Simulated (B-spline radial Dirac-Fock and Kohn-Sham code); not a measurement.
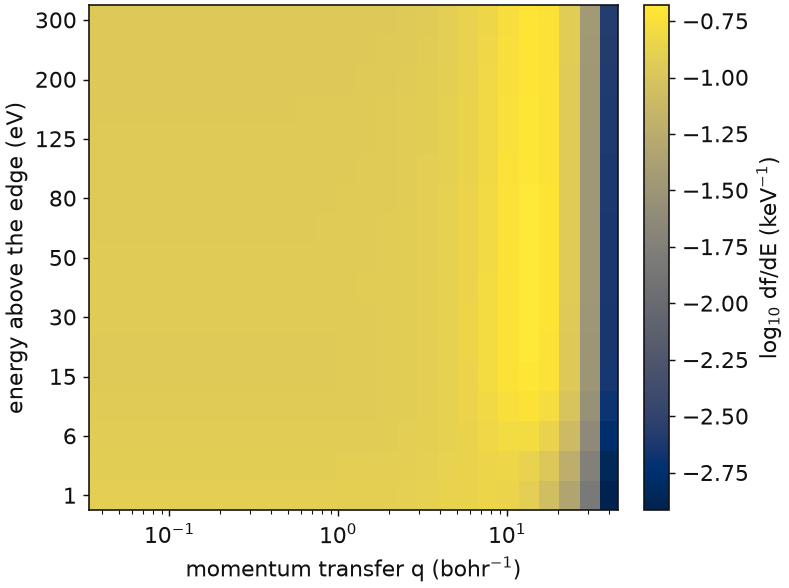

The generalised oscillator strength of one subshell against momentum transfer and energy above the edge (a Bethe surface; one row an energy, not to scale). It refers to neutral Pa, M1 (3s) edge at 5367.0 eV. Level of theory: first Born approximation, a Dirac–Hartree–Slater potential with a Latter tail, continuum alone (no white lines); calculated with a B-spline radial code.

**What is the optical limit 300 eV above the edge?**

0.108 keV⁻¹.
